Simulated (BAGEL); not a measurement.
# doublet C2H4AlFO+ at 6 levels

We compute a comparison of 6 runs (UHF/STO-3G, UHF/3-21G, ROHF/6-31G*, UHF/6-31G*, ROHF/def2-SVP, UHF/def2-SVP) of doublet C2H4AlFO+. 

The results are computed with BAGEL 1.2.2.

## (1) The system as given

C2H4AlFO+ has 9 atoms, charge +1, and is taken as a doublet. As SMILES of the parent species, `C=C[O][AlH][F]`. The coordinates come from a PBE0-D4/def2-TZVP relaxation. This is one conformer, not always the lowest. That shape belongs to the parent species and isn't relaxed for this state.

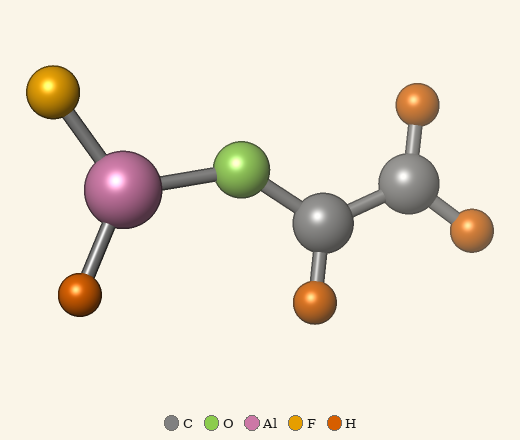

Viewed from a chosen angle; carbon grey, oxygen green, aluminium pink, fluorine amber, hydrogen orange.

## (2) A single-point energy at UHF/STO-3G (density fitting with qzvpp-jkfit) (run 1)

The input, input.json:

```json
{ "bagel": [

{
  "title": "molecule",
  "basis": "sto-3g",
  "df_basis": "qzvpp-jkfit",
  "angstrom": true,
  "geometry": [
    { "atom": "C", "xyz": [      -1.562000,      -0.360100,       1.103900 ] },
    { "atom": "C", "xyz": [      -0.728000,      -0.312900,       0.075500 ] },
    { "atom": "O", "xyz": [       0.490300,       0.256500,       0.139600 ] },
    { "atom": "Al", "xyz": [       1.800800,       0.519300,      -0.884800 ] },
    { "atom": "F", "xyz": [       3.087600,       1.301600,      -0.235000 ] },
    { "atom": "H", "xyz": [      -1.297700,       0.065300,       2.064100 ] },
    { "atom": "H", "xyz": [      -2.527700,      -0.832200,       0.988500 ] },
    { "atom": "H", "xyz": [      -0.999000,      -0.743100,      -0.888800 ] },
    { "atom": "H", "xyz": [       1.824300,       0.059200,      -2.380300 ] }
  ]
},

{
  "title": "uhf",
  "charge": 1,
  "nopen": 1
},

{
  "title": "print",
  "file": "orbitals.molden",
  "orbitals": true
}

]}
```

The run is started by

```bash
$ BAGEL_NUM_THREADS=1 BAGEL input.json > input.out
```

The program printed:

```text
* using 1 threads per process

  ===============================================================
  ===============================================================

  *** Geometry ***

  { "atom" : "C", "xyz" : [     -2.951752,     -0.680490,      2.086069 ] },
  { "atom" : "C", "xyz" : [     -1.375721,     -0.591295,      0.142674 ] },
  { "atom" : "O", "xyz" : [      0.926533,      0.484715,      0.263806 ] },
  { "atom" : "Al", "xyz" : [      3.403019,      0.981335,     -1.672030 ] },
  { "atom" : "F", "xyz" : [      5.834718,      2.459668,     -0.444086 ] },
  { "atom" : "H", "xyz" : [     -2.452298,      0.123399,      3.900584 ] },
  { "atom" : "H", "xyz" : [     -4.776661,     -1.572630,      1.867994 ] },
  { "atom" : "H", "xyz" : [     -1.887836,     -1.404255,     -1.679589 ] },
  { "atom" : "H", "xyz" : [      3.447427,      0.111872,     -4.498115 ] },

  Number of auxiliary basis functions:      504

  Since a DF basis is specified, we compute 2- and 3-index integrals:
    o Being stored without compression. Storage requirement is 0.004 GB

  Number of basis functions:       33
  Number of electrons      :       46

    * METHOD: MOLECULE                             0.16

  *** Open-shell HF ***

  === Nuclear Repulsion ===
   201.7230381558

      * DIIS with orbital gradients will be used.

  === UHF iteration (sto-3g) ===
      0       -487.71650909          0.03764100           0.04
      1       -487.85423820          0.01395396           0.04
      2       -487.87081342          0.00615711           0.04
      3       -487.87617192          0.00227651           0.04
      4       -487.87940915          0.00203753           0.04
      5       -487.88254095          0.00194496           0.04
      6       -487.88985794          0.00074306           0.04
      7       -487.88995646          0.00013785           0.04
      8       -487.88997725          0.00008663           0.04
      9       -487.88998085          0.00003298           0.04
     10       -487.88998295          0.00002784           0.04
     11       -487.88998387          0.00000525           0.04
     12       -487.88998390          0.00000198           0.04
     13       -487.88998392          0.00000114           0.04
     14       -487.88998392          0.00000044           0.04
     15       -487.88998392          0.00000030           0.04
     16       -487.88998392          0.00000026           0.04
     17       -487.88998392          0.00000018           0.04
     18       -487.88998392          0.00000006           0.04
     19       -487.88998392          0.00000002           0.04
     20       -487.88998392          0.00000002           0.04
     21       -487.88998392          0.00000001           0.04
    * SCF iteration converged.

    * S^2 (UHF) is 0.9522

    * Permanent dipole moment:
           (    1.566429,     0.720811,     0.049006) a.u.

    * METHOD: UHF                                  0.92

    * METHOD: PRINT                                0.00

  ===============================================================
```

Wall time 1.2 s (1 thread of Arm Neoverse V2, shared host).

## (3) A single-point energy at UHF/3-21G (density fitting with qzvpp-jkfit) (run 2)

The input, hf.json:

```json
{ "bagel" : [

{
  "title" : "molecule",
  "basis" : "3-21g",
  "df_basis" : "qzvpp-jkfit",
  "angstrom" : true,
  "geometry" : [
    { "atom" : "C", "xyz" : [      -1.562000,      -0.360100,       1.103900 ] },
    { "atom" : "C", "xyz" : [      -0.728000,      -0.312900,       0.075500 ] },
    { "atom" : "O", "xyz" : [       0.490300,       0.256500,       0.139600 ] },
    { "atom" : "Al", "xyz" : [       1.800800,       0.519300,      -0.884800 ] },
    { "atom" : "F", "xyz" : [       3.087600,       1.301600,      -0.235000 ] },
    { "atom" : "H", "xyz" : [      -1.297700,       0.065300,       2.064100 ] },
    { "atom" : "H", "xyz" : [      -2.527700,      -0.832200,       0.988500 ] },
    { "atom" : "H", "xyz" : [      -0.999000,      -0.743100,      -0.888800 ] },
    { "atom" : "H", "xyz" : [       1.824300,       0.059200,      -2.380300 ] }
  ]
},

{ "title" : "uhf", "charge" : 1, "nopen" : 1 },

{ "title" : "print", "file" : "orbitals.molden", "orbitals" : true }

]}
```

The run is started by

```bash
$ BAGEL_NUM_THREADS=1 BAGEL hf.json > hf.out
```

The program printed:

```text
* using 1 threads per process

  ===============================================================
  ===============================================================

  *** Geometry ***

  { "atom" : "C", "xyz" : [     -2.951752,     -0.680490,      2.086069 ] },
  { "atom" : "C", "xyz" : [     -1.375721,     -0.591295,      0.142674 ] },
  { "atom" : "O", "xyz" : [      0.926533,      0.484715,      0.263806 ] },
  { "atom" : "Al", "xyz" : [      3.403019,      0.981335,     -1.672030 ] },
  { "atom" : "F", "xyz" : [      5.834718,      2.459668,     -0.444086 ] },
  { "atom" : "H", "xyz" : [     -2.452298,      0.123399,      3.900584 ] },
  { "atom" : "H", "xyz" : [     -4.776661,     -1.572630,      1.867994 ] },
  { "atom" : "H", "xyz" : [     -1.887836,     -1.404255,     -1.679589 ] },
  { "atom" : "H", "xyz" : [      3.447427,      0.111872,     -4.498115 ] },

  Number of auxiliary basis functions:      504

  Since a DF basis is specified, we compute 2- and 3-index integrals:
    o Being stored without compression. Storage requirement is 0.013 GB

  Number of basis functions:       57
  Number of electrons      :       46

    * METHOD: MOLECULE                             0.17

  *** Open-shell HF ***

  === Nuclear Repulsion ===
   201.7230381558

      * DIIS with orbital gradients will be used.

  === UHF iteration (3-21g) ===
      0       -491.17635418          0.05433387           0.07
      1       -491.31225093          0.03577268           0.07
      2       -491.35261985          0.02334024           0.07
      3       -491.38067357          0.00139168           0.07
      4       -491.38104571          0.00068996           0.07
      5       -491.38123304          0.00034810           0.07
      6       -491.38135981          0.00027768           0.07
      7       -491.38148761          0.00020500           0.07
      8       -491.38153979          0.00011396           0.07
      9       -491.38155294          0.00006448           0.07
     10       -491.38155675          0.00002888           0.07
     11       -491.38155755          0.00001537           0.07
     12       -491.38155802          0.00000695           0.07
     13       -491.38155810          0.00000286           0.07
     14       -491.38155812          0.00000173           0.07
     15       -491.38155813          0.00000103           0.07
     16       -491.38155813          0.00000060           0.07
     17       -491.38155813          0.00000015           0.07
     18       -491.38155813          0.00000009           0.07
     19       -491.38155813          0.00000005           0.07
     20       -491.38155813          0.00000002           0.07
     21       -491.38155813          0.00000002           0.07
     22       -491.38155813          0.00000001           0.07
     23       -491.38155813          0.00000001           0.07
    * SCF iteration converged.

    * S^2 (UHF) is 0.7757

    * Permanent dipole moment:
           (    3.209541,     1.390258,    -0.170034) a.u.

    * METHOD: UHF                                  1.79

    * METHOD: PRINT                                0.01

  ===============================================================
```

It took 2.1 s on 1 thread of Arm Neoverse V2, shared host; peak memory 0.093 GiB.

## (4) The energy at ROHF/6-31G(d) (density fitting with qzvpp-jkfit, spherical functions) (run 3)

The input, calc.json:

```json
{ "bagel" : [

{
  "title" : "molecule",
  "basis" : "6-31gs.json",
  "df_basis" : "qzvpp-jkfit",
  "angstrom" : true,
  "geometry" : [
    { "atom" : "C", "xyz" : [   -1.562000,   -0.360100,    1.103900 ] },
    { "atom" : "C", "xyz" : [   -0.728000,   -0.312900,    0.075500 ] },
    { "atom" : "O", "xyz" : [    0.490300,    0.256500,    0.139600 ] },
    { "atom" : "Al", "xyz" : [    1.800800,    0.519300,   -0.884800 ] },
    { "atom" : "F", "xyz" : [    3.087600,    1.301600,   -0.235000 ] },
    { "atom" : "H", "xyz" : [   -1.297700,    0.065300,    2.064100 ] },
    { "atom" : "H", "xyz" : [   -2.527700,   -0.832200,    0.988500 ] },
    { "atom" : "H", "xyz" : [   -0.999000,   -0.743100,   -0.888800 ] },
    { "atom" : "H", "xyz" : [    1.824300,    0.059200,   -2.380300 ] }
  ]
},
{
  "title" : "rohf",
  "charge" : 1,
  "nopen" : 1
},
{
  "title" : "print",
  "file" : "orbitals.molden",
  "orbitals" : true
}

]}
```

The basis set 6-31G* is read from a file made from the Basis Set Exchange's data (not shown).

The run is started by

```bash
$ BAGEL_NUM_THREADS=1 BAGEL calc.json > calc.out
```

The program printed:

```text
* using 1 threads per process

  ===============================================================
  ===============================================================

  *** Geometry ***

  { "atom" : "C", "xyz" : [     -2.951752,     -0.680490,      2.086069 ] },
  { "atom" : "C", "xyz" : [     -1.375721,     -0.591295,      0.142674 ] },
  { "atom" : "O", "xyz" : [      0.926533,      0.484715,      0.263806 ] },
  { "atom" : "Al", "xyz" : [      3.403019,      0.981335,     -1.672030 ] },
  { "atom" : "F", "xyz" : [      5.834718,      2.459668,     -0.444086 ] },
  { "atom" : "H", "xyz" : [     -2.452298,      0.123399,      3.900584 ] },
  { "atom" : "H", "xyz" : [     -4.776661,     -1.572630,      1.867994 ] },
  { "atom" : "H", "xyz" : [     -1.887836,     -1.404255,     -1.679589 ] },
  { "atom" : "H", "xyz" : [      3.447427,      0.111872,     -4.498115 ] },

  Number of auxiliary basis functions:      504

  Since a DF basis is specified, we compute 2- and 3-index integrals:
    o Being stored without compression. Storage requirement is 0.027 GB

  Number of basis functions:       82
  Number of electrons      :       46

    * METHOD: MOLECULE                             0.22

  *** Open-shell HF ***

  === Nuclear Repulsion ===
   201.7230381558

      * DIIS with orbital gradients will be used.

  === ROHF iteration (6-31gs.json) ===
      0       -493.78093706          0.04633430           0.11
      1       -493.94353511          0.03307198           0.11
      2       -494.00678475          0.02262614           0.11
      3       -494.06432395          0.00133292           0.11
      4       -494.06456243          0.00080199           0.11
      5       -494.06469461          0.00022606           0.11
      6       -494.06472826          0.00012339           0.11
      7       -494.06474397          0.00003624           0.11
      8       -494.06475368          0.00001640           0.11
      9       -494.06475591          0.00000776           0.11
     10       -494.06475672          0.00000457           0.11
     11       -494.06475660          0.00000221           0.11
     12       -494.06475675          0.00000075           0.11
     13       -494.06475677          0.00000037           0.11
     14       -494.06475678          0.00000018           0.11
     15       -494.06475679          0.00000008           0.11
     16       -494.06475679          0.00000003           0.11
     17       -494.06475680          0.00000001           0.11
    * SCF iteration converged.

    * S^2 (ROHF) is 0.7500

    * Permanent dipole moment:
           (    3.407142,     1.406903,    -0.396872) a.u.

    * METHOD: ROHF                                 2.13

    * METHOD: PRINT                                0.01

  ===============================================================
```

Wall time 2.5 s (1 thread of Arm Neoverse V2, shared host); peak memory 0.12 GiB.

Runs 4 to 5 aren't shown in full; the table further down has their settings and results.

## (5) A single-point energy at UHF/def2-SVP (density fitting with qzvpp-jkfit) (run 6)

The input, job.json:

```json
{ "bagel": [

{
  "title": "molecule",
  "basis": "svp",
  "df_basis": "qzvpp-jkfit",
  "angstrom": true,
  "geometry": [
    { "atom": "C", "xyz": [   -1.562000,   -0.360100,    1.103900 ] },
    { "atom": "C", "xyz": [   -0.728000,   -0.312900,    0.075500 ] },
    { "atom": "O", "xyz": [    0.490300,    0.256500,    0.139600 ] },
    { "atom": "Al", "xyz": [    1.800800,    0.519300,   -0.884800 ] },
    { "atom": "F", "xyz": [    3.087600,    1.301600,   -0.235000 ] },
    { "atom": "H", "xyz": [   -1.297700,    0.065300,    2.064100 ] },
    { "atom": "H", "xyz": [   -2.527700,   -0.832200,    0.988500 ] },
    { "atom": "H", "xyz": [   -0.999000,   -0.743100,   -0.888800 ] },
    { "atom": "H", "xyz": [    1.824300,    0.059200,   -2.380300 ] }
  ]
},
{ "title": "uhf", "charge": 1, "nopen": 1 },
{ "title": "print", "file": "orbitals.molden", "orbitals": true }

]}
```

The run is started by

```bash
$ BAGEL_NUM_THREADS=1 BAGEL job.json > job.out
```

The program printed:

```text
* using 1 threads per process

  ===============================================================
  ===============================================================

  *** Geometry ***

  { "atom" : "C", "xyz" : [     -2.951752,     -0.680490,      2.086069 ] },
  { "atom" : "C", "xyz" : [     -1.375721,     -0.591295,      0.142674 ] },
  { "atom" : "O", "xyz" : [      0.926533,      0.484715,      0.263806 ] },
  { "atom" : "Al", "xyz" : [      3.403019,      0.981335,     -1.672030 ] },
  { "atom" : "F", "xyz" : [      5.834718,      2.459668,     -0.444086 ] },
  { "atom" : "H", "xyz" : [     -2.452298,      0.123399,      3.900584 ] },
  { "atom" : "H", "xyz" : [     -4.776661,     -1.572630,      1.867994 ] },
  { "atom" : "H", "xyz" : [     -1.887836,     -1.404255,     -1.679589 ] },
  { "atom" : "H", "xyz" : [      3.447427,      0.111872,     -4.498115 ] },

  Number of auxiliary basis functions:      504

  Since a DF basis is specified, we compute 2- and 3-index integrals:
    o Being stored without compression. Storage requirement is 0.036 GB

  Number of basis functions:       94
  Number of electrons      :       46

    * METHOD: MOLECULE                             0.22

  *** Open-shell HF ***

  === Nuclear Repulsion ===
   201.7230381558

      * DIIS with orbital gradients will be used.

  === UHF iteration (svp) ===
      0       -493.55597425          0.03666387           0.13
      1       -493.71273964          0.02490231           0.13
      2       -493.76573602          0.01655363           0.13
      3       -493.80828171          0.00098812           0.13
      4       -493.80856888          0.00054485           0.13
      5       -493.80864871          0.00009771           0.13
      6       -493.80867061          0.00006025           0.13
      7       -493.80868046          0.00003504           0.13
      8       -493.80868398          0.00002451           0.13
      9       -493.80868558          0.00001193           0.13
     10       -493.80868590          0.00000566           0.13
     11       -493.80868598          0.00000370           0.13
     12       -493.80868604          0.00000182           0.13
     13       -493.80868605          0.00000101           0.13
     14       -493.80868606          0.00000044           0.13
     15       -493.80868606          0.00000022           0.13
     16       -493.80868606          0.00000007           0.13
     17       -493.80868606          0.00000003           0.13
     18       -493.80868606          0.00000001           0.13
     19       -493.80868606          0.00000000           0.13
    * SCF iteration converged.

    * S^2 (UHF) is 0.7631

    * Permanent dipole moment:
           (    3.376842,     1.404056,    -0.362985) a.u.

    * METHOD: UHF                                  2.73

    * METHOD: PRINT                                0.02

  ===============================================================
```

It took 3.3 s on 1 thread of Arm Neoverse V2, shared host; peak memory 0.14 GiB.

## (6) Overview of the runs

```csv
run,level,energy (Eh),⟨S²⟩,wall time
1,UHF/STO-3G (density fitting with qzvpp-jkfit),-487.889984,0.952,1.2 s
2,UHF/3-21G (density fitting with qzvpp-jkfit),-491.381558,0.776,2.1 s
3,"ROHF/6-31G* (density fitting with qzvpp-jkfit, spherical functions)",-494.064757,0.750,2.5 s
4,"UHF/6-31G* (density fitting with qzvpp-jkfit, spherical functions)",-494.068243,0.763,2.8 s
5,ROHF/def2-SVP (density fitting with qzvpp-jkfit),-493.805237,0.750,2.9 s
6,UHF/def2-SVP (density fitting with qzvpp-jkfit),-493.808686,0.763,3.3 s
```

## (7) What came out

| quantity | value |
| --- | --- |
| run 6: total energy | -493.80869 Eh |
| run 6: ⟨S²⟩ | 0.763 |

**Reading.** In run 1 the basis is minimal, so the values are rough. Spin contamination of the reference: run 1 ⟨S²⟩ = 0.95. All runs together took 15 s, the longest 3.3 s.
